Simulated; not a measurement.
**CH3BeI (BeMeI): density, localisation and related maps**

Input

```
crystal:
  periodic: [false, false, false]
  atoms:
    - {symbol: Be, position_ang: [-0.006408, 0.003844, -0.955343]}
    - {symbol: C, position_ang: [0.003131, -0.000846, 0.716076]}
    - {symbol: H, position_ang: [-0.438593, 0.910354, 1.132869]}
    - {symbol: H, position_ang: [1.019133, -0.074207, 1.118383]}
    - {symbol: H, position_ang: [-0.562266, -0.844439, 1.126067]}
    - {symbol: I, position_ang: [-0.014996, 0.005303, -3.138042]}
basis:
  gaussian: {orbitals: def2-TZVP, initial_orbitals: start.molden}
hamiltonian: {xc: pbe0, dispersion: d4}
output: {orbitals: {seedname: orbitals}}
```

Run with:

```sh
dft run in.yaml --threads 4 --pin off --events-out ev --progress --plain --max-ram 3916MiB
```

Geometry: r2SCAN-D4/def2-TZVP; core potentials replace the inner electrons of I.

All numbers below come from RKS PBE0-D4/def2-TZVP.

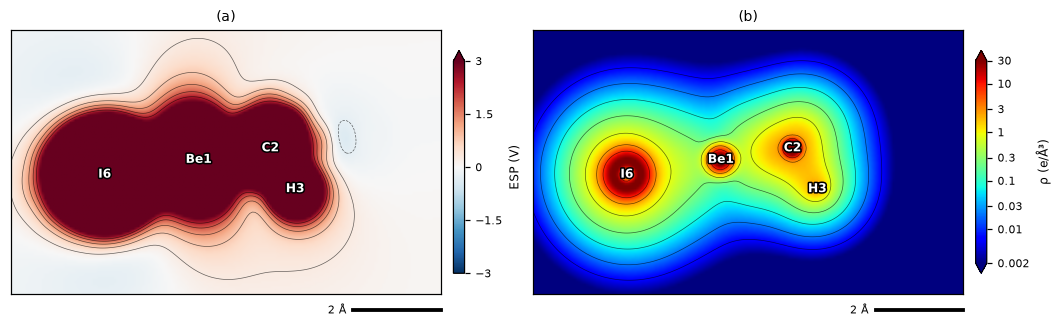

Figure 1. (a) electrostatic potential; (b) electron density on the plane of atoms Be1, C2 and H3.

**Interpret the plot.**

The plane passes through Be, C, H and I nuclei.
C–Be (1.67 Å): ρ at the midpoint is about 1 e/Å³.
Be–I (2.18 Å): the density is about 0.74 e/Å³ at the midpoint.
C–H (1.10 Å): the density is about 1.9 e/Å³ at the midpoint.
In this plane, outside the dense part of the molecule, the potential is most negative (−0.4 V) near C2.

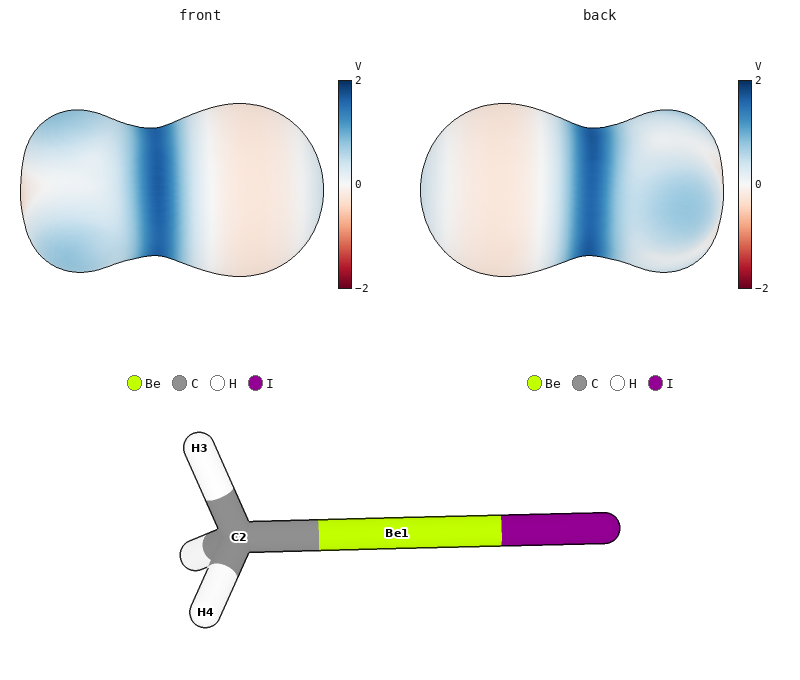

Figure 2. The molecular electrostatic potential painted on the density surface at 0.002 e/bohr³, seen from the front and from behind; red is negative and blue positive. The bare structure is drawn below in the same view.

**Describe the electrostatic potential map.**

The most negative region (about −0.3 V) lies over C2, the most positive (about +1.7 V) over Be1. I6 shows a σ-hole: about +0.4 V at the tip opposite its bond, against about −0.2 V on its flanks.

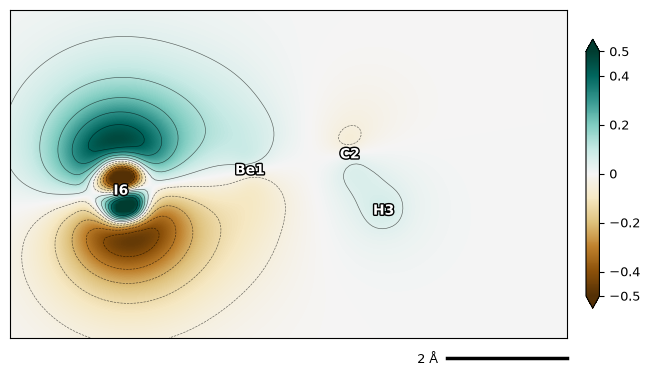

Figure 3. The HOMO on the plane of atoms Be1, C2 and H3 (values in Å⁻³ᐟ²; the overall sign is arbitrary).

**Describe this orbital and give its energy.**

It lies mainly on I6 (about 90 %); largely a lone pair of I6. It is one of a degenerate set, so its orientation is arbitrary. Its energy is −7.92 eV.

Cost: the PBE0-D4/def2-TZVP single point behind this (6 atoms in its input) took 1.3 s of wall time on 4 threads of Arm Neoverse V1. The host was shared with other jobs. The program was a development build.
